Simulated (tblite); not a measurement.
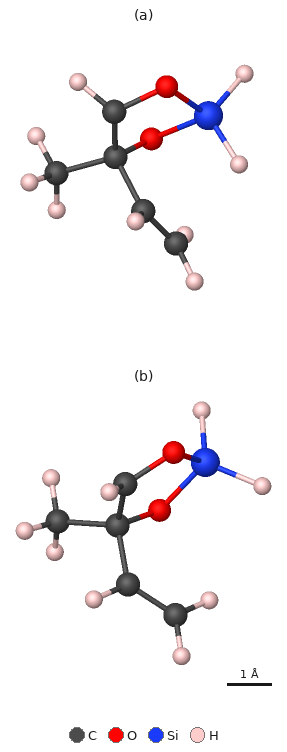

The structure of C5H9O2Si (multiplicity 2) before (top) and after (bottom) a relaxation, at one scale.

The picture is a ball-and-stick view, seen face on.

These are results of GFN2-xTB geometry optimisation, gas phase in tblite, not measurements. 

Question: Describe what moved and what it gained.

Answer: Over 139 geometry steps the energy falls by 26.8 kcal/mol. An H atom moves most after the best rigid fit: 1.75 Å. Largest moves by element: H 1.75 Å, C 0.62 Å, Si 0.53 Å, O 0.31 Å. Some distances before and after: C–Si 2.750 → 3.498 Å, O–Si 1.733 → 1.630 Å, O–Si 1.736 → 1.660 Å, C–H 1.131 → 1.087 Å. Among the angles between lasting bonds that change: C–O–Si 97.2° → 113.2°, C–C–H 115.0° → 123.4°, C–C–O 104.8° → 111.8°. Among other motions, torsion angles change about C–C by about 35°. Cost: 0.82 s on 1 thread of Arm Neoverse V2, with other jobs on the host.
